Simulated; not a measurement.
## WS: single-point calculation

The run: single-point calculation of WS (Fm-3m, 2 atoms in the cell). Method and program: DFT r2SCAN+U, scalar-relativistic, plane waves, PAW, Ueff = 6.2 eV on W d.

The structure was built on a prototype by a generator; it need not be a known phase. The run did not end well. It belongs to a series of runs on one base structure; here: volume fm: 0.8 V/V0. Figures and captions count atoms from 1; the log counts them from 0 in places.

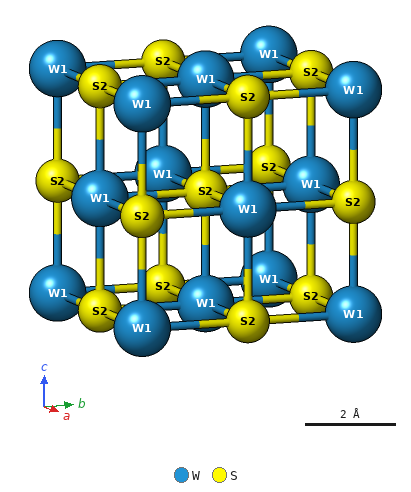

*The input geometry (ball-and-stick view of the cell 4 times as large as that of the calculation, set on its symmetry axes, seen slightly off an axis; atoms are numbered from 1 in the order of the input). An atom can appear more than once, as a periodic image.*

## Outcome

- outcome: stopped at the time limit
- space group (tolerance 0.01 Å): Fm-3m (225)
- electrons treated: 20
- free energy: −11297.2463 eV
- Fermi energy: 17.116 eV
- net moment of the cell: 3.87 μB
- integrated absolute moment: 3.96 μB
- pressure: 31.18 GPa
- largest force (length of the vector): under 0.001 eV/Å
- hardware: 1 thread of Intel Xeon @ 2.50GHz (Skylake/Cascade Lake), 189 GiB of memory available, shared host
- wall time: 56 s
- peak memory: 0.55 GiB

## Diagnosis

The run was cut off by its time limit, so the output is incomplete. The electronic state found may not be the lowest one. Warnings of the run: the search outside the symmetry group is no proof of a minimum; the state was not tested for a lower one.

## The input
```yaml
crystal:
  lattice:
    - [0.0, 2.5342585478, 2.5342585478]
    - [2.5342585478, 0.0, 2.5342585478]
    - [2.5342585478, 2.5342585478, 0.0]
  atoms:
    - { symbol: W, position: [0.0, 0.0, 0.0], spin: 1.0 }
    - { symbol: S, position: [0.5, 0.5, 0.5] }
basis:
  ecutwfc: 500
kpoints:
  mp_grid: { grid: [14, 14, 14] }
hamiltonian:
  xc: r2scan
  hubbard: { sites: [{ species: W, l: d, u_eff: 6.2 }] }
scf:
  occupations: { method: gaussian, width: 0.1 }
output:
  forces: true
  stress: true
  eigenvalues: true
  populations: true
magnetization:
  spin_polarized: true
```

Command:
```bash
dft run input.yaml --threads 1 --pin off --max-ram 2560MiB --backend cpu --events-out ev --progress --plain --runs-dir out
```

## What the program printed
```
W: projections on atomic orbitals take those of the free atom [Kr 4d10 4f14] 5s2 5p6 5d4 6s2, of charge +0.00 (hamiltonian.pseudopotentials.projection_atoms); the dataset's partial waves leave at most 6.5e-5 of an orbital's norm unspanned inside its sphere
S: projections on atomic orbitals take those of the free atom [Ne] 3s2 3p4, of charge +0.00 (hamiltonian.pseudopotentials.projection_atoms); the dataset's partial waves leave at most 1.6e-7 of an orbital's norm unspanned inside its sphere
Engine: dft, x86_64-unknown-linux-gnu
Pseudopotentials: kind: paw
Pseudopotential: W, paw, valence charge 14, recommended cutoff 500 eV (meta_gga), W.paw
Pseudopotential: S, paw, valence charge 6, recommended cutoff 500 eV (meta_gga), S.paw
Functional definition: r2SCAN
  parameter k0 = 0.174
  parameter k1 = 0.065
  parameter a1 = 4.9479
  exchange = r2scan_x(k0 = k0, k1 = k1, a1 = a1)
  correlation = r2scan_c
Crystal: 2 atoms, lattice volume = 32.552 Å³
Basis set: ecut = 500 eV, 869 PW (Γ), exchange–correlation on 108×108×108 points (64 copies of the dense FFT grid, shifted against one another)
Bands: 15, of which v1, the nominal top of the filled ones, is band 10 counted from 1 (9 counted from 0)
Symmetry: 48 space group operations
Space group: Fm-3m (ITA 225), of the structure as read, at distance tolerance 3.2e-5 Å
Magnetic group: BNS 225.116 (UNI 1618), of the structure as read, at distance tolerance 3.2e-5 Å
k-points: 104 of 2744
Non-local potential: W, projectors of the file, l = 0: 3, l = 1: 2, l = 2: 2, l = 3: 1
Non-local potential: S, projectors of the file, l = 0: 2, l = 1: 2, l = 2: 2
PAW form: soft (Blöchl's): semilocal exchange-correlation on the pseudo side does not see the compensation charge
PAW frozen core: W, regenerated for the run's functional (the file was generated under x = pbe(κ = 0.804, μ = 0.2195149727645171), c = pbe(β = 0.06672455060314922))
PAW frozen core: S, regenerated for the run's functional (the file was generated under x = pbe(κ = 0.804, μ = 0.2195149727645171), c = pbe(β = 0.06672455060314922))
PAW one-centre angular grid: W, 590 points (default); XC on 160 Gauss nodes
PAW one-centre angular grid: S, 302 points (default); XC on 160 Gauss nodes
Initial density: superposition of atomic densities (chi_scale 0.1, normalization cell)
Starting moments: Σ|m| = 1 μB on 1 of 2 sites
Initial wavefunctions: pseudopotential atomic-orbital guess
Functional: x = r2scan, c = r2scan; τ floored in thin density (d = 2e-4 eV/Å³)
iter 1 solved again at ethr=1.51e-3 eV; its pass at ethr=3.10e-3 eV (dr2=3.02e-1 eV) is discarded
SCF iter   1: F=—  HF=-11293.620166 eV  |F-HF|=—  |Δ(HF+E_count)|=         —  Δρ=3.27e-2 (↑2.55e-2 ↓3.27e-2)  dr2=3.05e-1  dr2_τ=3.76e-2  dr2_m=1.82e-1  M=1.913 μB ∫|m|=1.914 μB  β_m=1.00  ethr=1.51e-3  ⟨swp⟩=1.0  Hψ=22622  notcnv=0
preconditioner: auto → Kerker (q_TF=auto, 2.516 Å⁻¹)  [metal: Δε(μ)=0.023 eV  Ē_g=10.144 eV  σ=0.100 eV  W_gap=0.13  n_scr=14 (ndim 8)  ℏωp=22.5 eV  f_vac=0.000  D(μ)=2.51/eV (n_scr^D=26)]
spin=Collinear: Kerker preconditioning applied to the charge; magnetization (m = ρ↑ − ρ↓) channel mixes plain (no charge-response kernel on spin).
SCF iter   2: F=—  HF=-11294.791094 eV  |F-HF|=—  |Δ(HF+E_count)|=    1.17e0  Δρ=3.44e-2 (↑3.44e-2 ↓2.59e-2)  dr2=1.06e-1  dr2_τ=3.00e-2  dr2_m=2.10e-1  M=2.818 μB ∫|m|=2.826 μB  β_m=1.00  ethr=1.51e-3  ⟨swp⟩=2.4  Hψ=5920  notcnv=0  κ⁻¹=1.0e0(r=1)
SCF iter   3: F=—  HF=-11295.906824 eV  |F-HF|=—  |Δ(HF+E_count)|=    1.12e0  Δρ=1.88e-2 (↑1.88e-2 ↓1.29e-2)  dr2=9.59e-2  dr2_τ=4.61e-3  dr2_m=3.26e-2  M=3.147 μB ∫|m|=3.165 μB  β_m=1.00  ethr=5.28e-4  ⟨swp⟩=2.2  Hψ=7175  notcnv=0  defer=33  κ⁻¹=2.5e-2(r=2)
SCF iter   4: F=—  HF=-11296.467687 eV  |F-HF|=—  |Δ(HF+E_count)|=   5.61e-1  Δρ=1.15e-2 (↑1.15e-2 ↓8.62e-3)  dr2=6.50e-2  dr2_τ=1.48e-3  dr2_m=9.14e-3  M=3.338 μB ∫|m|=3.359 μB  β_m=1.00  ethr=4.80e-4  ⟨swp⟩=2.3  Hψ=5347  notcnv=0  defer=75  κ⁻¹=7.2e-3(r=3)
SCF iter   5: F=—  HF=-11296.785706 eV  |F-HF|=—  |Δ(HF+E_count)|=   3.18e-1  Δρ=3.35e-3 (↑3.35e-3 ↓2.98e-3)  dr2=5.67e-3  dr2_τ=2.38e-4  dr2_m=1.71e-3  M=3.423 μB ∫|m|=3.457 μB  β_m=1.00  ethr=3.25e-4  ⟨swp⟩=2.2  Hψ=5960  notcnv=0  defer=79  κ⁻¹=4.4e-4(r=4)
SCF iter   6: F=—  HF=-11296.958279 eV  |F-HF|=—  |Δ(HF+E_count)|=   1.73e-1  Δρ=2.55e-3 (↑2.55e-3 ↓2.19e-3)  dr2=1.19e-3  dr2_τ=1.22e-4  dr2_m=1.12e-3  M=3.497 μB ∫|m|=3.539 μB  β_m=1.00  ethr=2.84e-5  ⟨swp⟩=2.0  Hψ=5403  notcnv=0  defer=79  κ⁻¹=2.6e-4(r=5)
SCF iter   7: F=—  HF=-11297.060557 eV  |F-HF|=—  |Δ(HF+E_count)|=   1.02e-1  Δρ=2.31e-3 (↑2.31e-3 ↓1.78e-3)  dr2=4.47e-4  dr2_τ=1.62e-4  dr2_m=1.18e-3  M=3.581 μB ∫|m|=3.625 μB  β_m=1.00  ethr=5.95e-6  ⟨swp⟩=2.0  Hψ=5292  notcnv=0  defer=79  κ⁻¹=4.6e-6(r=6)
SCF iter   8: F=—  HF=-11297.124451 eV  |F-HF|=—  |Δ(HF+E_count)|=   6.39e-2  Δρ=2.13e-3 (↑2.13e-3 ↓1.46e-3)  dr2=6.65e-4  dr2_τ=1.02e-4  dr2_m=8.49e-4  M=3.653 μB ∫|m|=3.699 μB  β_m=1.00  ethr=2.24e-6  ⟨swp⟩=2.2  Hψ=5452  notcnv=0  defer=79  κ⁻¹=3.1e-6(r=7)
SCF iter   9: F=—  HF=-11297.166676 eV  |F-HF|=—  |Δ(HF+E_count)|=   4.22e-2  Δρ=1.72e-3 (↑1.72e-3 ↓1.06e-3)  dr2=5.66e-4  dr2_τ=5.69e-5  dr2_m=4.97e-4  M=3.705 μB ∫|m|=3.755 μB  β_m=1.00  ethr=2.24e-6  ⟨swp⟩=2.6  Hψ=5672  notcnv=0  defer=79  κ⁻¹=6.3e-8(r=8)
SCF iter  10: F=—  HF=-11297.194153 eV  |F-HF|=—  |Δ(HF+E_count)|=   2.75e-2  Δρ=9.65e-4 (↑9.65e-4 ↓7.87e-4)  dr2=8.24e-5  dr2_τ=2.01e-5  dr2_m=2.08e-4  M=3.734 μB ∫|m|=3.790 μB  β_m=1.00  ethr=2.24e-6  ⟨swp⟩=2.1  Hψ=4993  notcnv=0  defer=79  κ⁻¹=6.9e-7(r=8)
SCF iter  11: F=—  HF=-11297.211085 eV  |F-HF|=—  |Δ(HF+E_count)|=   1.69e-2  Δρ=9.81e-4 (↑8.40e-4 ↓9.81e-4)  dr2=2.88e-4  dr2_τ=9.95e-6  dr2_m=1.12e-4  M=3.750 μB ∫|m|=3.812 μB  β_m=1.20  ethr=4.12e-7  ⟨swp⟩=2.9  Hψ=5859  notcnv=0  defer=79
Mixer restart at iter 11: flushing history
spin-set hold released at iteration 11 (site moments contracting): the magnetisation degrees of freedom join the quasi-Newton model from the next iteration; the mixer history was flushed
SCF iter  12: F=—  HF=-11297.221754 eV  |F-HF|=—  |Δ(HF+E_count)|=   1.07e-2  Δρ=6.83e-4 (↑6.83e-4 ↓5.95e-4)  dr2=5.41e-5  dr2_τ=2.46e-5  dr2_m=1.07e-4  M=3.775 μB ∫|m|=3.841 μB  β_m=1.20  ethr=4.12e-7  ⟨swp⟩=2.3  Hψ=5223  notcnv=0  defer=80  κ⁻¹=1.0e0(r=1)
SCF iter  13: F=—  HF=-11297.243219 eV  |F-HF|=—  |Δ(HF+E_count)|=   2.15e-2  Δρ=1.22e-3 (↑1.22e-3 ↓1.15e-3)  dr2=1.60e-3  dr2_τ=5.93e-6  dr2_m=3.49e-6  M=3.851 μB ∫|m|=3.929 μB  β_m=1.20  ethr=2.71e-7  ⟨swp⟩=3.5  Hψ=6831  notcnv=0  defer=80  κ⁻¹=8.4e-3(r=2)
SCF iter  14: F=—  HF=-11297.245464 eV  |F-HF|=—  |Δ(HF+E_count)|=   2.25e-3  Δρ=8.34e-4 (↑8.34e-4 ↓6.58e-4)  dr2=6.10e-4  dr2_τ=4.60e-6  dr2_m=1.15e-5  M=3.861 μB ∫|m|=3.942 μB  β_m=1.20  ethr=2.71e-7  ⟨swp⟩=2.6  Hψ=5840  notcnv=0  defer=80  κ⁻¹=6.4e-3(r=3)
SCF iter  15: F=—  HF=-11297.246243 eV  |F-HF|=—  |Δ(HF+E_count)|=   7.79e-4  Δρ=2.76e-4 (↑2.76e-4 ↓2.51e-4)  dr2=6.96e-5  dr2_τ=1.53e-6  dr2_m=9.21e-7  M=3.871 μB ∫|m|=3.956 μB  β_m=1.20  ethr=2.71e-7  ⟨swp⟩=2.9  Hψ=5739  notcnv=0  defer=80  κ⁻¹=3.2e-3(r=4)
SCF iter  16: F=—  HF=-11297.246263 eV  |F-HF|=—  |Δ(HF+E_count)|=   2.03e-5  Δρ=1.87e-4 (↑1.77e-4 ↓1.87e-4)  dr2=3.23e-5  dr2_τ=6.62e-7  dr2_m=5.40e-8  M=3.872 μB ∫|m|=3.958 μB  β_m=1.20  ethr=2.71e-7  ⟨swp⟩=2.3  Hψ=4268  notcnv=0  defer=80  κ⁻¹=7.9e-4(r=5)
SCF iter  17: F=—  HF=-11297.246284 eV  |F-HF|=—  |Δ(HF+E_count)|=   2.07e-5  Δρ=5.95e-5 (↑5.95e-5 ↓5.84e-5)  dr2=2.04e-6  dr2_τ=8.97e-8  dr2_m=1.97e-7  M=3.872 μB ∫|m|=3.959 μB  β_m=1.20  ethr=1.62e-7  ⟨swp⟩=2.4  Hψ=4997  notcnv=0  defer=80  κ⁻¹=1.2e-4(r=6)
SCF iter  18: F=—  HF=-11297.246286 eV  |F-HF|=—  |Δ(HF+E_count)|=   2.62e-6  Δρ=3.50e-5 (↑3.50e-5 ↓3.50e-5)  dr2=6.74e-7  dr2_τ=1.95e-8  dr2_m=3.13e-9  M=3.872 μB ∫|m|=3.959 μB  β_m=1.20  ethr=1.02e-8  ⟨swp⟩=2.4  Hψ=4851  notcnv=0  defer=80  κ⁻¹=3.0e-5(r=7)
SCF iter  19: F=—  HF=-11297.246287 eV  |F-HF|=—  |Δ(HF+E_count)|=   5.53e-7  Δρ=2.14e-5 (↑2.13e-5 ↓2.14e-5)  dr2=2.32e-7  dr2_τ=6.85e-9  dr2_m=2.92e-9  M=3.872 μB ∫|m|=3.959 μB  β_m=1.20  ethr=3.37e-9  ⟨swp⟩=2.4  Hψ=5102  notcnv=0  defer=80  κ⁻¹=1.3e-5(r=8)
SCF iter  20: F=-11297.246287 eV  HF=-11297.246287 eV  |F-HF|=9.58e-9  |Δ(HF+E_count)|=   3.59e-7  Δρ=3.90e-6 (↑3.88e-6 ↓3.90e-6)  dr2=1.20e-8  dr2_τ=3.34e-10  dr2_m=1.29e-10  M=3.872 μB ∫|m|=3.959 μB  ethr=5.00e-10  ⟨swp⟩=4.2  Hψ=12659  notcnv=0
SCF 1 converged in 20 iterations: F = -11297.246287 eV  dr2 = 1.20e-8
  greatest PAW one-centre occupation: 0.999 electrons in one spin orbital (limit 2), on the W atom at site 0 (counted from 0), in its partial waves of l = 0
```

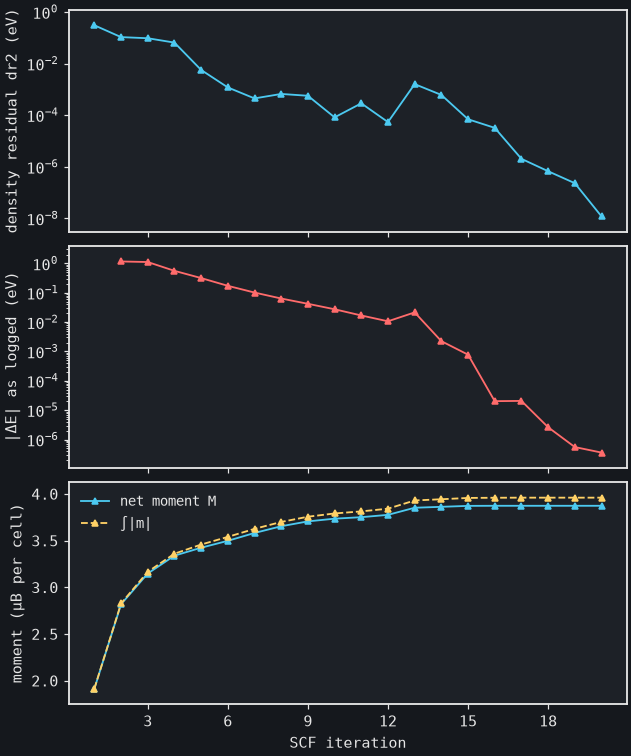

*Convergence of the self-consistent field: density residual dr2, size of the energy change and magnetic moment against the SCF iteration.*

The residual falls unevenly and jumps up by a factor of two or more 2 times on the way down. The field converged; the run failed or was cut off later. The net moment goes from 1.9 to 3.9 μB per cell.

```
the search or the solves at the SCF's close seem to have found levels that the self-consistency loop had missed (the run counts 1). By its estimate they hold under 1e-12 electrons; where the run keeps them, the occupations were computed again with them
this state was not tested for a lower state beside it, because the mixer in use, unlike msr1, does not test its closes by its own steps (another_mixer; see scf.mixing.algorithm and scf.lower_state_search)
SCF converged after 20 iterations
Magnetization: 3.8719 μB (11.9360 up, 8.0640 down)
Absolute magnetization: 3.9603 μB (∫|ρ↑−ρ↓|, with the PAW one-centre terms)
Spin contamination: 0.0741 ħ² per cell (⟨S²⟩ above its minimum at these occupations)
Per-site moments (μB) at R_I (Å): [(2.5991342214564606, 1.0453816509675), (0.03160224242997649, 1.0453816509675)]
Free energy (F): -11297.246287 eV
Harris-Foulkes:  -11297.246287 eV  (|F-HF|=9.58e-9)
Internal energy: -11297.244762 eV  (E = F + TS)
E sigma→0 (E₀):  -11297.245525 eV
Entropy (-TS):   -0.001525 eV (-0.762 meV/atom)
Fermi energy:    17.116102 eV
--- Per-component energies (eV) ---
  E_band       = -140.857845
  E_kinetic    = 571.534128
  E_local      = -915.571946  (includes V_loc(G=0)·N_el)
  E_nonlocal   = 34.986696
  E_hartree    = 330.153673
  E_xc         = -344.027109
  E_vxc        = -360.173931  (∫ρ·V_xc dr)
  E_hubbard    = 3.033477  (on-site DFT+U / exact-exchange correction)
  E_vhub       = -8.910582  (the Hubbard potential's part of the band-sum identity)
  E_paw        = -9205.630323  (= ΣΔE_a)
  E_vpaw       = -141.803549  (= ΣTr[D̂ρ^β])
  E_aug_tail   = -0.000048  (compensation charges beyond the density's cutoff)
  E_vtau       = 18.771830  (kinetic-family band-sum trace: ∫τ·v_τ [+ j·A + Jᵃ·Aᵃ] dr)
  E_ewald      = -1771.025595
  E_core_change = -0.697716  (= ΣΔE_core)
  E_smearing   = -0.001525  (= −TS)
  E_closure    = -0.000000  (closes the sum)
  Σ components = -11297.246287   (vs F -11297.246287, Δ=0.00e0)
--- Forces (eV/Å), atoms counted from 1 ---
  atom   1  W     -0.00000000     0.00000000    -0.00000000
  atom   2  S      0.00000000    -0.00000000    -0.00000000
  max |Σ_I F_I| component: 3.88e-30 eV/Å
--- Stress (GPa, compression-positive) ---
       31.176225       0.000000       0.000000
       -0.000000      31.176225      -0.000000
       -0.000000       0.000000      31.176225
  P = ⅓ Tr σ = 31.1762 GPa (311.762 kbar)
--- Band table (eV; the first three rows and the last of 208) ---
  k-point 0 ↑: bands = ["-59.9484", "-24.0190", "-24.0190", "-24.0190", "-0.8751", "10.1608", "10.1608", "10.1608", "13.0147", "13.0147", "13.0808", "13.0808", "13.0808", "18.0373", "24.8787"]
  k-point 1 ↑: bands = ["-59.9482", "-24.0267", "-24.0200", "-24.0200", "-0.7941", "9.9621", "10.1823", "10.1823", "12.1374", "12.1374", "12.9301", "14.1445", "14.1445", "18.4527", "25.0300"]
  k-point 2 ↑: bands = ["-59.9478", "-24.0480", "-24.0225", "-24.0225", "-0.5586", "9.3751", "10.1412", "10.1412", "11.5689", "11.5689", "12.7210", "15.3659", "15.3659", "19.4325", "25.1725"]
  k-point 103 ↓: bands = ["-58.2549", "-21.6494", "-21.6338", "-21.6096", "1.5334", "10.2155", "10.4575", "10.6713", "19.0858", "19.3032", "20.5609", "21.2880", "22.9456", "25.0503", "26.3065"]
Occupation matrices written to [file]
--- Löwdin populations: 2 sites ---
  site symbol       q [e]    m [muB]
     0      W     13.4617     3.9061
     1      S      6.3960    -0.1277
  spilling = 0.007113 (of n_electrons = 20.000000)
Error: SIGTERM received: cancelled ahead of the end of the searches for a lower state and the checks behind the self-consistent cycle: the result that stood is reported, with what was made of it, and may lie above the state on which the run would have ended. A resume of [file] goes on from the state saved last, or from a result that was left at `state.next`, and makes the searches and checks that nothing else bars: give the resume the same folder of runs
Name the folder of runs with --runs-dir
```

## File populations.tsv
```
# site	symbol	l	j	q_up	q_dn
# orbitals = lowdin
# n_electrons = 20.000000
# spilling = 0.007113
# projection_atom_W: [Kr 4d10 4f14] 5s2 5p6 5d4 6s2
# projection_atom_S: [Ne] 3s2 3p4
0	W	0_5S	-	0.993846	0.992649
0	W	0_6S	-	0.418444	0.219667
0	W	1_5P	-	2.996527	2.997519
0	W	2_5D	-	4.275105	0.567969
1	S	0_3S	-	0.849250	0.827139
1	S	1_3P	-	2.284909	2.434719
```
